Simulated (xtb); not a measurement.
**Frequency calculation, with input and output: CH10OSi3 (part 2 of 2)**

Continued. System: CH10OSi3, SMILES [SiH3]OC[SiH2][SiH3]. Method: GFN2-xTB (xtb 6.7.1). The geometry was optimised with GFN2-xTB.

Geometry of the input (Å):
```
Si -1.8838  1.3674  1.1168
O  -0.8093  0.3707  0.4281
C  -0.0437  -0.6582  1.0258
Si 0.8253  -1.5176  -0.4411
Si 1.5531  0.1717  -1.8388
H  -1.2600  2.1838  2.1638
H  -2.2751  2.1248  -0.0602
H  -2.9829  0.6138  1.7298
H  0.6603  -0.2172  1.7388
H  -0.6976  -1.3225  1.5972
H  1.8498  -2.4054  0.1331
H  -0.1720  -2.4130  -1.0459
H  2.2123  1.2648  -1.1144
H  2.5431  -0.3358  -2.7982
H  0.4806  0.7728  -2.6349
```

What the program printed, continued:
```
 ---------------------------------------------------------------------------
     1  14 si   3.860 --     2 o    1.158     8 h    0.892     6 h    0.892
                             7 h    0.889
     2   8 o    2.256 --     1 si   1.158     3 c    0.977
     3   6 c    3.889 --    10 h    0.992     9 h    0.990     2 o    0.977
                             4 si   0.842
     4  14 si   3.616 --    12 h    0.898    11 h    0.892     5 si   0.854
Molecule has no symmetry elements
It seems to be the C1 point group
                             3 c    0.842
     5  14 si   3.652 --    14 h    0.899    15 h    0.898    13 h    0.897
                             4 si   0.854
     6   1 h    0.989 --     1 si   0.892
     7   1 h    0.990 --     1 si   0.889
     8   1 h    0.989 --     1 si   0.892
     9   1 h    1.000 --     3 c    0.990
    10   1 h    1.000 --     3 c    0.992
    11   1 h    0.988 --     4 si   0.892
    12   1 h    0.991 --     4 si   0.898
    13   1 h    0.989 --     5 si   0.897
    14   1 h    0.984 --     5 si   0.899
    15   1 h    0.991 --     5 si   0.898
 ---------------------------------------------------------------------------

Topologies differ in total number of bonds
Writing topology from bond orders to xtbtopo.mol

molecular dipole:
                 x           y           z       tot (Debye)
 q only:        0.316      -0.250      -0.187
   full:        0.072      -0.174       0.277       0.852
molecular quadrupole (traceless):
                xx          xy          yy          xz          yz          zz
 q only:        0.457      -2.195       0.316      -0.671       1.609      -0.773
  q+dip:       -0.161       1.815      -1.023       1.958       0.591       1.184
   full:        0.176      -0.205      -0.814       1.319       1.044       0.639

           -------------------------------------------------
          |               Frequency Printout                |
           -------------------------------------------------
 projected vibrational frequencies (cm⁻¹)
eigval :       -0.00    -0.00    -0.00     0.00     0.00     0.00
eigval :       30.72    38.93    46.89    86.29   155.20   168.65
eigval :      237.96   364.88   447.67   467.30   473.36   562.24
eigval :      594.22   616.58   652.19   738.40   744.89   761.48
eigval :      788.36   791.83   810.67   813.80   814.39   824.16
eigval :      840.86  1116.17  1197.45  1278.10  1487.06  2172.96
eigval :     2192.13  2207.61  2210.20  2221.36  2242.19  2247.17
eigval :     2349.96  2898.23  2927.46
 reduced masses (amu)
   1: 23.47   2: 18.17   3: 22.93   4: 23.23   5: 22.35   6: 23.15   7: 15.39   8: 10.80
   9:  5.88  10: 13.72  11: 12.23  12:  8.33  13: 18.72  14:  3.66  15:  9.32  16: 13.73
  17: 12.11  18:  3.26  19:  4.05  20:  4.33  21:  3.36  22: 11.37  23:  3.71  24:  4.12
  25:  6.77  26:  5.97  27:  2.01  28:  2.45  29: 10.50  30:  3.56  31:  3.52  32: 15.06
  33:  2.22  34:  3.54  35:  1.78  36:  2.02  37:  1.68  38:  1.99  39:  2.03  40:  1.85
  41:  1.61  42:  1.77  43:  1.82  44:  1.97  45:  1.50
 IR intensities (km·mol⁻¹)
   1:  0.01   2:  0.13   3:  0.01   4:  0.04   5:  0.02   6:  0.07   7:  0.16   8:  0.99
   9:  0.05  10:  0.01  11:  0.81  12:  0.13  13: 16.70  14: 49.93  15: 45.23  16:  3.97
  17:  1.93  18:  4.23  19: 47.28  20: 35.59  21:480.00  22:105.43  23:122.61  24:383.80
  25:131.77  26:291.36  27:144.23  28: 65.61  29:444.67  30:142.90  31:211.18  32:177.60
  33: 19.01  34:  7.57  35:  0.92  36:290.95  37: 64.65  38:413.24  39:259.67  40:564.72
  41:178.67  42:308.53  43:250.04  44: 63.87  45: 39.43
 Raman intensities (Ä⁴*amu⁻¹)
   1:  0.00   2:  0.00   3:  0.00   4:  0.00   5:  0.00   6:  0.00   7:  0.00   8:  0.00
   9:  0.00  10:  0.00  11:  0.00  12:  0.00  13:  0.00  14:  0.00  15:  0.00  16:  0.00
  17:  0.00  18:  0.00  19:  0.00  20:  0.00  21:  0.00  22:  0.00  23:  0.00  24:  0.00
  25:  0.00  26:  0.00  27:  0.00  28:  0.00  29:  0.00  30:  0.00  31:  0.00  32:  0.00
  33:  0.00  34:  0.00  35:  0.00  36:  0.00  37:  0.00  38:  0.00  39:  0.00  40:  0.00
  41:  0.00  42:  0.00  43:  0.00  44:  0.00  45:  0.00
 output can be read by thermo (or use thermo option).
 writing <g98.out> molden fake output.
 recommended (thermochemical) frequency scaling factor: 1.0
           -------------------------------------------------
          |             Thermodynamic Functions             |
           -------------------------------------------------

c1  symmetry found (for desy threshold:  0.10E+00) used in thermo

          ...................................................
          :                      SETUP                      :
          :.................................................:
          :  # frequencies                          39      :
          :  # imaginary freq.                       0      :
          :  linear?                             false      :
          :  only rotor calc.                    false      :
          :  symmetry                               c1      :
          :  rotational number                       1      :
          :  scaling factor                  1.0000000      :
          :  rotor cutoff                   50.0000000 cm⁻¹ :
          :  imag. cutoff                  -20.0000000 cm⁻¹ :
          :.................................................:

    mode    ω/cm⁻¹     T·S(HO)/kcal·mol⁻¹    T·S(FR)/kcal·mol⁻¹   T·S(vib)
   ------------------------------------------------------------------------
       1     30.72    -1.72392 ( 12.48%)    -1.20037 ( 87.52%)    -1.26571
       2     38.93    -1.58397 ( 26.88%)    -1.13032 ( 73.12%)    -1.25226
       3     46.89    -1.47412 ( 43.62%)    -1.07526 ( 56.38%)    -1.24925
       4     86.29    -1.11578 ( 89.87%)    -0.89472 ( 10.13%)    -1.09339
       5    155.20    -0.77741 ( 98.93%)    -0.72091 (  1.07%)    -0.77681
       6    168.65    -0.73061 ( 99.23%)    -0.69630 (  0.77%)    -0.73034
       7    237.96    -0.54205 ( 99.81%)    -0.59433 (  0.19%)    -0.54216
   ------------------------------------------------------------------------

   temp. (K)  partition function   enthalpy   heat capacity  entropy
                                   cal/mol     cal/K/mol   cal/K/mol   J/K/mol
 298.15  VIB  0.822E+04             4826.046     28.214     30.620
         ROT  0.427E+06              888.752      2.981     28.745
         INT  0.351E+10             5714.798     31.195     59.365
         TR   0.131E+28             1481.254      4.968     40.301
         TOT                        7196.0520    36.1634    99.6656   417.0007

       T/K    H(0)-H(T)+PV         H(T)/Eh          T*S/Eh         G(T)/Eh
   ------------------------------------------------------------------------
    298.15    0.114676E-01    0.106285E+00    0.473543E-01    0.589306E-01
   ------------------------------------------------------------------------

         :::::::::::::::::::::::::::::::::::::::::::::::::::::
         ::                  THERMODYNAMIC                  ::
         :::::::::::::::::::::::::::::::::::::::::::::::::::::
         :: total free energy         -16.468205414304 Eh   ::
         ::.................................................::
         :: total energy              -16.527136053013 Eh   ::
         :: zero point energy           0.094817322798 Eh   ::
         :: G(RRHO) w/o ZPVE           -0.035886684089 Eh   ::
         :: G(RRHO) contrib.            0.058930638709 Eh   ::
         :::::::::::::::::::::::::::::::::::::::::::::::::::::

           -------------------------------------------------
          | TOTAL ENERGY              -16.527136053013 Eh   |
          | TOTAL ENTHALPY            -16.420851091442 Eh   |
          | TOTAL FREE ENERGY         -16.468205414304 Eh   |
          | GRADIENT NORM               0.000030883608 Eh/α |
          | HOMO-LUMO GAP               4.409309563592 eV   |
           -------------------------------------------------

------------------------------------------------------------------------
------------------------------------------------------------------------
 total:
 *  cpu-time:     0 d,  0 h,  0 min,  1.984 sec
 * ratio c/w:     0.994 speedup
 SCF:
 *  cpu-time:     0 d,  0 h,  0 min,  0.031 sec
 * ratio c/w:     0.978 speedup
 analytical hessian:
 *  cpu-time:     0 d,  0 h,  0 min,  1.924 sec
 * ratio c/w:     0.995 speedup
```

File vibspectrum:
```
$vibrational spectrum
#  mode     symmetry     wave number   IR intensity    selection rules
#                         cm**(-1)      (km*mol⁻¹)        IR
     1                      -0.00         0.00000          -
     2                      -0.00         0.00000          -
     3                      -0.00         0.00000          -
     4                       0.00         0.00000          -
     5                       0.00         0.00000          -
     6                       0.00         0.00000          -
     7        a             30.72         0.16103         YES
     8        a             38.93         0.99177         YES
     9        a             46.89         0.04540         YES
    10        a             86.29         0.00523         NO
    11        a            155.20         0.81117         YES
    12        a            168.65         0.12604         YES
    13        a            237.96        16.70016         YES
    14        a            364.88        49.93159         YES
    15        a            447.67        45.22831         YES
    16        a            467.30         3.97450         YES
    17        a            473.36         1.92886         YES
    18        a            562.24         4.22970         YES
    19        a            594.22        47.28281         YES
    20        a            616.58        35.59392         YES
    21        a            652.19       480.00251         YES
    22        a            738.40       105.42908         YES
    23        a            744.89       122.60602         YES
    24        a            761.48       383.80162         YES
    25        a            788.36       131.77487         YES
    26        a            791.83       291.35969         YES
    27        a            810.67       144.23284         YES
    28        a            813.80        65.60743         YES
    29        a            814.39       444.67314         YES
    30        a            824.16       142.90398         YES
    31        a            840.86       211.18372         YES
    32        a           1116.17       177.59621         YES
    33        a           1197.45        19.00753         YES
    34        a           1278.10         7.56749         YES
    35        a           1487.06         0.91568         YES
    36        a           2172.96       290.95248         YES
    37        a           2192.13        64.64775         YES
    38        a           2207.61       413.23828         YES
    39        a           2210.20       259.66732         YES
    40        a           2221.36       564.72455         YES
    41        a           2242.19       178.67271         YES
    42        a           2247.17       308.53395         YES
    43        a           2349.96       250.04111         YES
    44        a           2898.23        63.86808         YES
    45        a           2927.46        39.43153         YES
$end
```

Standard error:
```
normal termination of xtb
```

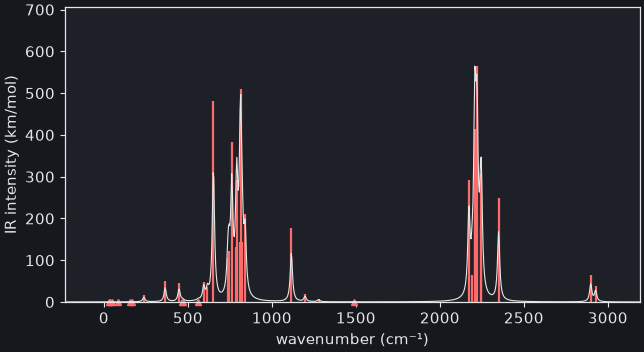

Fig. 1: Harmonic infrared spectrum, unscaled: sticks (degenerate modes added up, dark ones marked on the axis) with a Lorentzian envelope of 16 cm⁻¹ full width, scaled to the tallest stick. 39 modes from 31 to 2927 cm⁻¹, none imaginary. The strongest line is at 2221 cm⁻¹ (565 km/mol).

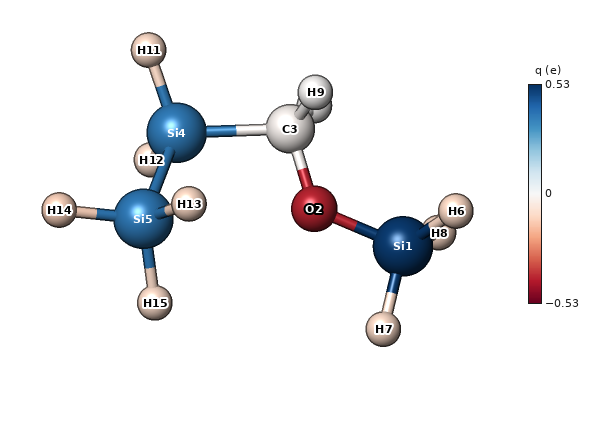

Fig. 2: Mulliken charges, as the colour of each atom (ball-and-stick view, seen at a tilt; atoms are numbered from 1 in the order of the input). By element: Si +0.38 to +0.51, O −0.40, C −0.02 and H −0.12 to 0.00 e.

Summary:

```csv
quantity,value
outcome,converged
electrons treated,32
total energy,−16.527136 hartree
dispersion energy,−0.011083 hartree
basis functions,48
HOMO,−10.09 eV
LUMO,−5.68 eV
zero-point energy,0.094817 hartree
dipole moment,0.85 D
"wavenumbers, lowest and highest",31 and 2927 cm⁻¹
wall time,2.1 s
peak memory,0.071 GiB
```

Remarks:

Settings noted for this run: method = gfn2-xtb; task = frequencies; x = {"hess_step": 0.005}; geo = {"prev": "A"}.

Hardware used: one thread of Intel Xeon at 2.5 GHz (Skylake/Cascade Lake). The host was shared with other jobs.
